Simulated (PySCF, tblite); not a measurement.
**H7OF5, a solvent cluster as drawn: NMR shifts, interaction energy, spin-spin couplings and core binding energies**

Wanted: the NMR shifts, interaction energy, spin-spin couplings and core binding energies for `O` with 5 × `F`.

Computed with tblite 0.8.0 and PySCF 2.14.0; each step states its level. No surroundings beyond the atoms listed, unless a continuum is named. Atoms count from 0, parts from 1.

## 1. Starting point

13 atoms, charge 0, multiplicity 1; geometry: rigid parts in contact. Parts: 1 = atoms 0–2, `O`, charge 0; 2 = atoms 3–4, `F`, charge 0; 3 = atoms 5–6, `F`, charge 0; 4 = atoms 7–8, `F`, charge 0; 5 = atoms 9–10, `F`, charge 0; 6 = atoms 11–12, `F`, charge 0.

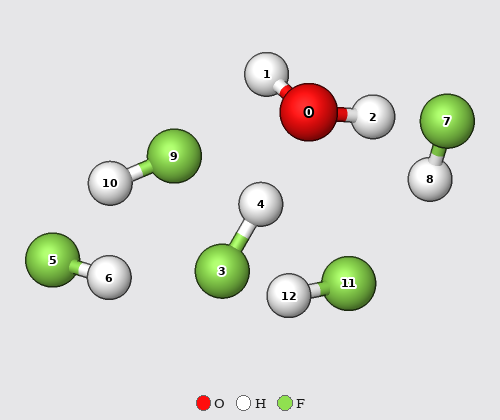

The starting geometry (oxygen red, hydrogen white, fluorine green), atoms numbered.

## 2. Docking the parts with GFN2-xTB

Job settings and geometry (Å):

```
{"job": {"kind": "dock", "xc": "GFN2-xTB", "basis": "xTB"}, "charge": 0, "multiplicity": 1, "parts": [{"atoms": "0-2", "charge": 0, "multiplicity": 1}, {"atoms": "3-4", "charge": 0, "multiplicity": 1}, {"atoms": "5-6", "charge": 0, "multiplicity": 1}, {"atoms": "7-8", "charge": 0, "multiplicity": 1}, {"atoms": "9-10", "charge": 0, "multiplicity": 1}, {"atoms": "11-12", "charge": 0, "multiplicity": 1}]}
O      0.301900     0.546226     0.167635
H      0.855578     0.019399    -0.421223
H     -0.526270     0.668480    -0.320667
F      1.573412     2.582627     0.406779
H      1.006136     1.726097     0.402978
F      3.855603     2.313822    -0.507300
H      3.096914     2.582618     0.012606
F     -1.444666     0.816263    -1.976661
H     -1.149155     1.583244    -2.437188
F      2.207435     1.055892    -1.858138
H      3.072805     1.361421    -1.620204
F      0.014540     2.899040    -2.343944
H      0.798985     3.002754    -1.841562
```

Method: GFN2-xTB search for minima from random contacts, gas phase.

Run with:

```sh
> OMP_NUM_THREADS=1 python cluster_run.py task.json out
```

One launch serves the whole session: the jobs run in the order shown.

Standard output:

```text
step      E/eV     max force
  0    -850.67322    0.123
  1    -850.67422    0.122
  2    -850.67689    0.154
  3    -850.68115    0.236
  4    -850.68459    0.195
  5    -850.68704    0.123
  6    -850.68845    0.108
  7    -850.68999    0.127
  8    -850.69211    0.148
  9    -850.69432    0.163
 10    -850.69674    0.154
 11    -850.69980    0.158
 12    -850.70330    0.182
 13    -850.70663    0.193
 14    -850.70937    0.202
 15    -850.71193    0.165
 16    -850.71566    0.177
 17    -850.72190    0.258
 18    -850.72862    0.297
 19    -850.73227    0.221
 20    -850.73494    0.116
 21    -850.73635    0.102
 22    -850.73758    0.155
 23    -850.74000    0.187
 24    -850.74538    0.219
 25    -850.74805    0.183
 26    -850.75134    0.157
 27    -850.75564    0.193
 28    -850.76101    0.213
 29    -850.76472    0.402
 30    -850.76974    0.241
 31    -850.77661    0.204
 32    -850.78356    0.288
 33    -850.78801    0.254
 34    -850.79182    0.251
 35    -850.79671    0.175
 36    -850.80215    0.149
 37    -850.80405    0.170
 38    -850.80709    0.137
 39    -850.81009    0.230
 40    -850.81277    0.206
 41    -850.81539    0.117
 42    -850.81876    0.165
 43    -850.82262    0.198
 44    -850.82920    0.302
 45    -850.83698    0.311
 46    -850.84660    0.353
 47    -850.85303    0.348
 48    -850.85877    0.263
 49    -850.87382    0.308
 50    -850.88354    0.400
 51    -850.89226    0.299
 52    -850.89612    0.192
 53    -850.90180    0.208
 54    -850.90763    0.264
 55    -850.91386    0.222
 56    -850.91747    0.190
 57    -850.92090    0.201
 58    -850.92553    0.206
 59    -850.93004    0.200
 60    -850.93337    0.223
 61    -850.93536    0.177
 62    -850.93718    0.155
 63    -850.93869    0.126
 64    -850.93964    0.132
 65    -850.94066    0.098
 66    -850.94180    0.101
 67    -850.94326    0.146
 68    -850.94485    0.137
 69    -850.94641    0.150
 70    -850.94777    0.155
 71    -850.94926    0.128
 72    -850.95101    0.138
 73    -850.95337    0.185
 74    -850.95587    0.154
 75    -850.95860    0.219
 76    -850.96064    0.143
 77    -850.96312    0.182
 78    -850.96467    0.164
 79    -850.96592    0.096
 80    -850.96782    0.118
 81    -850.96915    0.110
 82    -850.97003    0.089
 83    -850.97063    0.065
 84    -850.97114    0.068
 85    -850.97233    0.079
 86    -850.97330    0.055
 87    -850.97383    0.048
 88    -850.97399    0.034
 89    -850.97408    0.052
 90    -850.97418    0.030
 91    -850.97433    0.031
 92    -850.97445    0.041
 93    -850.97459    0.037
 94    -850.97467    0.024
 95    -850.97473    0.021
 96    -850.97478    0.016
 97    -850.97483    0.019
 98    -850.97490    0.023
 99    -850.97500    0.036
100    -850.97512    0.046
101    -850.97524    0.043
102    -850.97533    0.028
103    -850.97538    0.017
104    -850.97542    0.014

distinct minima (kcal/mol above the one taken): 0.00 1.34 4.61 3.53 5.14 8.28
by PBE0-D3(BJ)/def2-SVP single points: 0.00 6.47 12.75 14.38 - -
binding energy -55.130 kcal/mol
```

The steps of the relaxation:

| step | energy from step 0 (eV) | largest force (eV/Å) |
| --- | --- | --- |
| 0 | 0.0000 | 0.1224 |
| 4 | -0.0114 | 0.1958 |
| 8 | -0.0189 | 0.1483 |
| 12 | -0.0301 | 0.1822 |
| 16 | -0.0424 | 0.1770 |
| 20 | -0.0617 | 0.1159 |
| 24 | -0.0722 | 0.2190 |
| 28 | -0.0878 | 0.2133 |
| 32 | -0.1103 | 0.2878 |
| 36 | -0.1289 | 0.1482 |
| 40 | -0.1395 | 0.2059 |
| 44 | -0.1560 | 0.3024 |
| 48 | -0.1856 | 0.2633 |
| 52 | -0.2229 | 0.1929 |
| 56 | -0.2442 | 0.1900 |
| 60 | -0.2601 | 0.2237 |
| 64 | -0.2664 | 0.1317 |
| 68 | -0.2716 | 0.1369 |
| 72 | -0.2778 | 0.1375 |
| 76 | -0.2874 | 0.1428 |
| 80 | -0.2946 | 0.1178 |
| 84 | -0.2979 | 0.0677 |
| 88 | -0.3008 | 0.0330 |
| 92 | -0.3012 | 0.0402 |
| 96 | -0.3016 | 0.0165 |
| 100 | -0.3019 | 0.0461 |
| 104 | -0.3022 | 0.0139 |

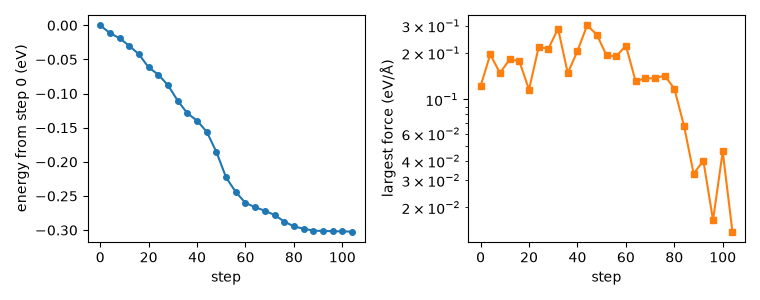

Energy and force, step by step.

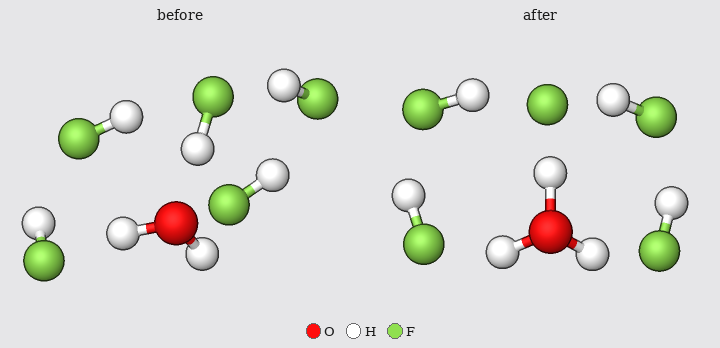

Before and after, at one scale.

Distances of close pairs at the start and the end, largest changes first:

| bond | before (Å) | after (Å) | change (Å) |
| --- | --- | --- | --- |
| F3–H4 | 1.027 | 1.359 | +0.332 |
| O0–H4 | 1.394 | 1.076 | -0.318 |
| F11–H12 | 0.937 | 0.980 | +0.042 |
| O0–H1 | 0.965 | 0.990 | +0.025 |
| F5–H6 | 0.958 | 0.980 | +0.022 |
| F7–H8 | 0.942 | 0.963 | +0.021 |
| O0–H2 | 0.969 | 0.989 | +0.020 |
| F9–H10 | 0.948 | 0.963 | +0.015 |

Bonds of the start that broke: F3–H4.

Bonds that formed: O0–H4.

Contacts between the parts in the structure taken on (a selection, picked against the atoms' radii; other short pairs can be missing):

| atoms | distance (Å) | kind (by distance and angle) | angle (°) |
| --- | --- | --- | --- |
| O0···H4 | 1.08 | bonding distance | – |
| H6···F3 | 1.45 | hydrogen bond | 158 |
| H12···F3 | 1.45 | hydrogen bond | 158 |
| H10···F5 | 1.55 | hydrogen bond | 150 |
| H8···F11 | 1.55 | hydrogen bond | 151 |
| H1···F9 | 1.69 | hydrogen bond | 153 |
| H2···F7 | 1.69 | hydrogen bond | 151 |

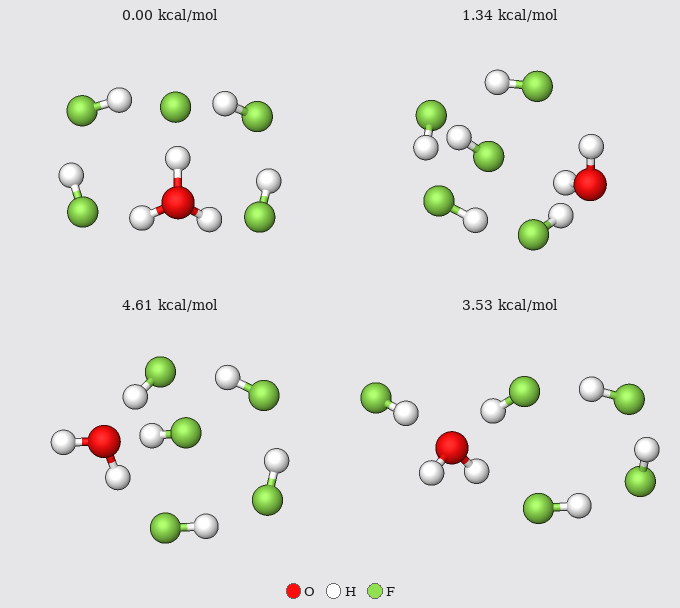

The minima found from 6 starts, with xTB energies counted from the lowest.

## 3. Relaxing the molecule at PBE0-D3(BJ)/def2-SVPD

Job settings and geometry (Å):

```
{"job": {"xc": "PBE0", "basis": "def2-SVPD", "d3": "d3bj", "grid": 2, "kind": "geom", "shake": 0.01}, "charge": 0, "multiplicity": 1, "parts": [{"atoms": "0-2", "charge": 0, "multiplicity": 1}, {"atoms": "3-4", "charge": 0, "multiplicity": 1}, {"atoms": "5-6", "charge": 0, "multiplicity": 1}, {"atoms": "7-8", "charge": 0, "multiplicity": 1}, {"atoms": "9-10", "charge": 0, "multiplicity": 1}, {"atoms": "11-12", "charge": 0, "multiplicity": 1}]}
O      0.528619     0.474384    -0.024905
H      1.289070     0.004901    -0.378501
H     -0.224444     0.458512    -0.722974
F      1.274438     2.799049    -0.266783
H      0.810727     1.524933    -0.020093
F      3.457793     2.294567    -0.978519
H      2.642470     2.696397    -0.649095
F     -1.065959     1.159395    -1.992248
H     -1.031960     2.108284    -2.123680
F      2.825278    -0.062189    -1.062153
H      3.332499     0.748574    -1.138254
F     -0.422134     3.497716    -1.811946
H      0.257030     3.435987    -1.160332
```

Standard output:

```text
step   0  E = -577.77637942  max force = 0.043263
step   1  E = -577.78509797  max force = 0.008618
step   2  E = -577.77935520  max force = 0.015020
step   3  E = -577.78529829  max force = 0.005548
step   4  E = -577.78605710  max force = 0.001561
step   5  E = -577.78594342  max force = 0.002745
step   6  E = -577.78616602  max force = 0.000875
step   7  E = -577.78596185  max force = 0.005638
step   8  E = -577.78614745  max force = 0.002399
step   9  E = -577.78618773  max force = 0.000408
step  10  E = -577.78618867  max force = 0.000757
step  11  E = -577.78619868  max force = 0.000260
optimisation converged
```

Wall time 93 s (1 thread of AMD EPYC 9R45, shared host); peak memory 0.88 GiB.

Relaxation path: (the energy doesn't fall at every step)

| step | energy from step 0 (eV) | largest force component (eV/Å) |
| --- | --- | --- |
| 0 | 0.0000 | 2.2247 |
| 1 | -0.2372 | 0.4432 |
| 2 | -0.0810 | 0.7724 |
| 3 | -0.2427 | 0.2853 |
| 4 | -0.2633 | 0.0803 |
| 5 | -0.2602 | 0.1412 |
| 6 | -0.2663 | 0.0450 |
| 7 | -0.2608 | 0.2899 |
| 8 | -0.2658 | 0.1234 |
| 9 | -0.2669 | 0.0210 |
| 10 | -0.2669 | 0.0389 |
| 11 | -0.2672 | 0.0134 |

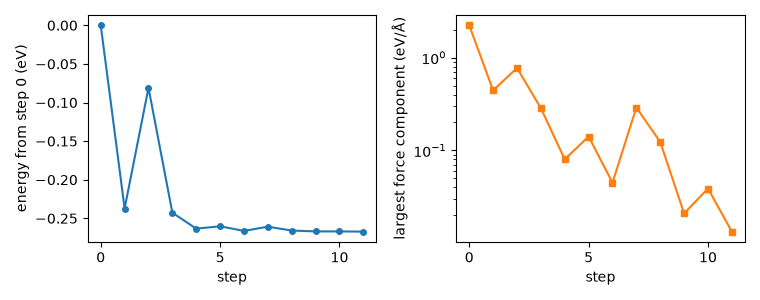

Energy and force, step by step.

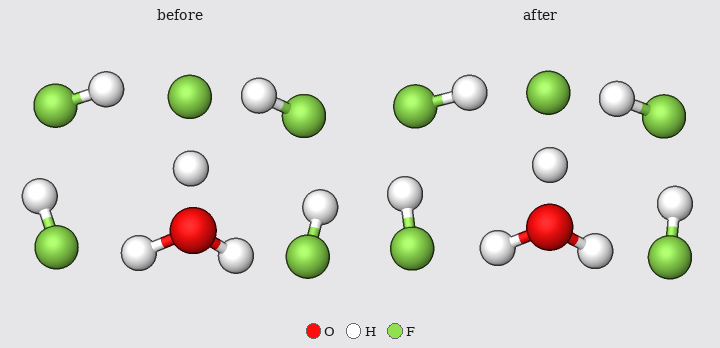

The geometry before (left) and after (right).

Distances of close pairs at the start and the end, largest changes first:

| bond | before (Å) | after (Å) | change (Å) |
| --- | --- | --- | --- |
| F11–H12 | 0.943 | 0.980 | +0.037 |
| O0–H1 | 0.961 | 0.996 | +0.035 |
| O0–H2 | 1.027 | 0.996 | -0.031 |
| O0–H4 | 1.088 | 1.066 | -0.022 |
| F5–H6 | 0.967 | 0.981 | +0.014 |
| F7–H8 | 0.959 | 0.965 | +0.007 |
| F9–H10 | 0.959 | 0.965 | +0.006 |

The final coordinates are the input of the step that follows.

| at the end point | value |
| --- | --- |
| rotational constants (GHz, main isotopes) | 2.378, 1.280, 0.964 |
| dipole moment (D) | 1.39 |

Contacts at the end point (a selection, picked against the atoms' radii; other short pairs can be missing):

| atoms | distance (Å) | kind (by distance and angle) | angle (°) |
| --- | --- | --- | --- |
| O0···H4 | 1.07 | bonding distance | – |
| H12···F3 | 1.43 | hydrogen bond | 166 |
| H6···F3 | 1.43 | hydrogen bond | 166 |
| H10···F5 | 1.50 | hydrogen bond | 165 |
| H8···F11 | 1.50 | hydrogen bond | 165 |
| H1···F9 | 1.60 | hydrogen bond | 160 |
| H2···F7 | 1.60 | hydrogen bond | 159 |

Against the parts relaxed at this level the binding energy is -60.13 kcal/mol, without counterpoise. A hydrogen has moved between the parts, so this holds the energy of that transfer.

## 4. NMR shieldings: PBE0/pcSseg-1

Job settings and geometry (Å):

```
{"job": {"kind": "nmr", "xc": "PBE0", "basis": "pcSseg-1"}, "charge": 0, "multiplicity": 1, "parts": [{"atoms": "0-2", "charge": 0, "multiplicity": 1}, {"atoms": "3-4", "charge": 0, "multiplicity": 1}, {"atoms": "5-6", "charge": 0, "multiplicity": 1}, {"atoms": "7-8", "charge": 0, "multiplicity": 1}, {"atoms": "9-10", "charge": 0, "multiplicity": 1}, {"atoms": "11-12", "charge": 0, "multiplicity": 1}]}
O      0.552217     0.570743    -0.164871
H      1.365886     0.112273    -0.510893
H     -0.149591     0.577779    -0.871164
F      1.258670     2.854628    -0.227034
H      0.841991     1.592748    -0.072861
F      3.458028     2.276794    -0.970937
H      2.602108     2.644523    -0.664296
F     -1.140951     1.145499    -1.994939
H     -0.965089     2.093833    -2.029016
F      2.859058    -0.091170    -1.051141
H      3.234396     0.797793    -1.071842
F     -0.427048     3.475349    -1.804617
H      0.298236     3.357517    -1.155925
```

Level: GIAO PBE0/pcSseg-1 NMR shielding, non-relativistic, gas phase.

Standard output:

```text
coarse grid: 10856 points
cycle   1  E = -577.9032290021  dE = -3.823e-02  |g| = 1.055e+00  |ddm| = 2.313e+00
cycle   2  E = -577.8569389058  dE =  4.629e-02  |g| = 1.243e+00  |ddm| = 9.851e-01
cycle   3  E = -578.0656567190  dE = -2.087e-01  |g| = 5.800e-02  |ddm| = 5.339e-01
cycle   4  E = -578.0659385327  dE = -2.818e-04  |g| = 3.692e-02  |ddm| = 4.062e-02
cycle   5  E = -578.0661366459  dE = -1.981e-04  |g| = 5.960e-03  |ddm| = 1.863e-02
cycle   6  E = -578.0661414309  dE = -4.785e-06  |g| = 1.267e-03  |ddm| = 2.760e-03
final grid: 106832 points
cycle   7  E = -578.1225989854  dE = -9.956e-05  |g| = 7.098e-03  |ddm| = 1.718e-02
cycle   8  E = -578.1225924427  dE =  6.543e-06  |g| = 9.658e-03  |ddm| = 7.178e-03
cycle   9  E = -578.1226061157  dE = -1.367e-05  |g| = 6.941e-04  |ddm| = 4.469e-03
cycle  10  E = -578.1226061646  dE = -4.890e-08  |g| = 3.870e-04  |ddm| = 4.343e-04
cycle  11  E = -578.1226061848  dE = -2.021e-08  |g| = 3.867e-05  |ddm| = 1.732e-04
cycle  12  E = -578.1226061850  dE = -2.090e-10  |g| = 1.321e-05  |ddm| = 2.309e-05
converged SCF energy = -578.1226061850

GIAO shielding tensors (ppm)
atom      isotropic    diamagn.    paramagn.     s11        s22        s33       span
  0 O      281.394     389.762    -108.367    248.899    296.272    299.013     50.115
  1 H       22.249      27.130      -4.880      9.820     13.223     43.704     33.884
  2 H       22.283      27.640      -5.357      9.889     13.298     43.663     33.775
  3 F      381.096     477.026     -95.930    323.968    397.306    422.014     98.045
  4 H       16.493      22.204      -5.711      1.154      3.357     44.969     43.815
  5 F      401.402     472.117     -70.715    343.818    390.473    469.915    126.096
  6 H       19.924      24.864      -4.940      4.374      7.654     47.743     43.369
  7 F      404.108     469.683     -65.575    346.593    393.827    471.904    125.310
  8 H       21.410      26.706      -5.296      6.714     11.002     46.512     39.797
  9 F      403.803     469.894     -66.091    346.254    393.580    471.575    125.321
 10 H       21.406      26.509      -5.103      6.715     11.006     46.496     39.781
 11 F      401.335     472.035     -70.699    343.676    390.419    469.911    126.235
 12 H       19.939      25.006      -5.067      4.360      7.683     47.773     43.414

== part 1 alone, relaxed ==
coarse grid: 2328 points
cycle   1  E = -76.2435134020  dE = -4.110e-03  |g| = 6.480e-01  |ddm| = 1.204e+00
cycle   2  E = -76.1922028854  dE =  5.131e-02  |g| = 8.540e-01  |ddm| = 7.463e-01
cycle   3  E = -76.3171946163  dE = -1.250e-01  |g| = 2.353e-02  |ddm| = 4.347e-01
cycle   4  E = -76.3172852673  dE = -9.065e-05  |g| = 2.884e-03  |ddm| = 1.053e-02
cycle   5  E = -76.3172864587  dE = -1.191e-06  |g| = 3.231e-04  |ddm| = 1.291e-03
final grid: 21952 points
cycle   6  E = -76.3320983484  dE = -7.065e-06  |g| = 2.991e-03  |ddm| = 6.058e-03
cycle   7  E = -76.3320973789  dE =  9.696e-07  |g| = 3.808e-03  |ddm| = 3.113e-03
cycle   8  E = -76.3320997034  dE = -2.325e-06  |g| = 9.458e-05  |ddm| = 1.783e-03
cycle   9  E = -76.3320997050  dE = -1.627e-09  |g| = 5.247e-06  |ddm| = 5.533e-05
cycle  10  E = -76.3320997050  dE = -5.784e-12  |g| = 5.461e-07  |ddm| = 3.904e-06
converged SCF energy = -76.3320997050

GIAO shielding tensors (ppm)
atom      isotropic    diamagn.    paramagn.     s11        s22        s33       span
  0 O      335.299     384.059     -48.759    312.759    337.620    355.520     42.760
  1 H       30.927      30.780       0.147     23.674     25.246     43.862     20.188
  2 H       30.927      30.780       0.147     23.674     25.246     43.862     20.188

== part 2 alone, relaxed ==
coarse grid: 1712 points
cycle   1  E = -100.2871053650  dE = -3.893e-02  |g| = 4.914e-01  |ddm| = 8.688e-01
cycle   2  E = -100.2731072182  dE =  1.400e-02  |g| = 6.190e-01  |ddm| = 4.848e-01
cycle   3  E = -100.3249421230  dE = -5.183e-02  |g| = 1.834e-02  |ddm| = 2.498e-01
cycle   4  E = -100.3249906001  dE = -4.848e-05  |g| = 3.248e-03  |ddm| = 8.720e-03
cycle   5  E = -100.3249918962  dE = -1.296e-06  |g| = 6.589e-05  |ddm| = 1.213e-03
final grid: 16976 points
cycle   6  E = -100.3345037529  dE = -9.344e-06  |g| = 3.185e-03  |ddm| = 6.236e-03
cycle   7  E = -100.3345031447  dE =  6.082e-07  |g| = 3.874e-03  |ddm| = 2.741e-03
cycle   8  E = -100.3345050935  dE = -1.949e-06  |g| = 3.160e-05  |ddm| = 1.493e-03
cycle   9  E = -100.3345050937  dE = -1.995e-10  |g| = 6.180e-06  |ddm| = 2.228e-05
converged SCF energy = -100.3345050937

GIAO shielding tensors (ppm)
atom      isotropic    diamagn.    paramagn.     s11        s22        s33       span
  0 F      410.513     464.813     -54.300    374.685    374.685    482.169    107.484
  1 H       29.251      29.558      -0.307     21.945     21.945     43.863     21.917
```

It took 6.7 s on 1 thread of AMD EPYC 9R45, shared host; peak memory 0.68 GiB.

No reference compound was run at this level, so shieldings alone are listed. Each atom is listed at this fixed geometry, with no averaging over motion; a spectrum would average atoms that exchange fast.

| atoms | σ (ppm) |
| --- | --- |
| H4 | 16.49 |
| H6 | 19.92 |
| H12 | 19.94 |
| H10 | 21.41 |
| H8 | 21.41 |
| H1 | 22.25 |
| H2 | 22.28 |
| O0 | 281.4 |
| F3 | 381.1 |
| F11 | 401.3 |
| F5 | 401.4 |
| F9 | 403.8 |
| F7 | 404.1 |

Charges from the same density, by scheme (e):

| atoms | Mulliken | IAO | Hirshfeld | ESP fit |
| --- | --- | --- | --- | --- |
| O0 | -0.29 | -0.52 | -0.12 | -0.57 |
| F3 | -0.59 | -0.50 | -0.20 | -0.46 |
| F5 | -0.38 | -0.45 | -0.18 | -0.40 |
| F7 | -0.36 | -0.46 | -0.18 | -0.43 |
| F9 | -0.36 | -0.46 | -0.18 | -0.43 |
| F11 | -0.38 | -0.45 | -0.18 | -0.40 |

ESP fit charges:

O0 -0.57; H1 0.41; H2 0.42; F3 -0.46; H4 0.33; F5 -0.40; H6 0.36; F7 -0.43; H8 0.40; F9 -0.43; H10 0.40; F11 -0.40; H12 0.36

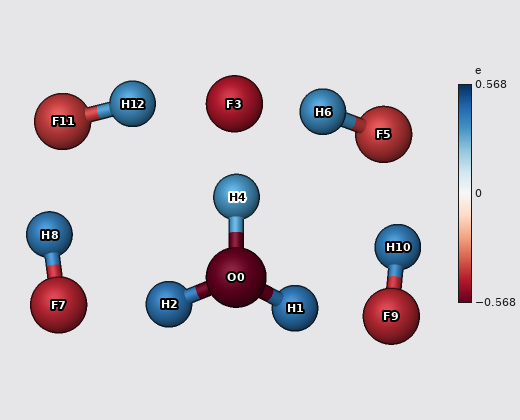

ESP fit charges, as colours on the atoms.

[end of part 1 of 4]
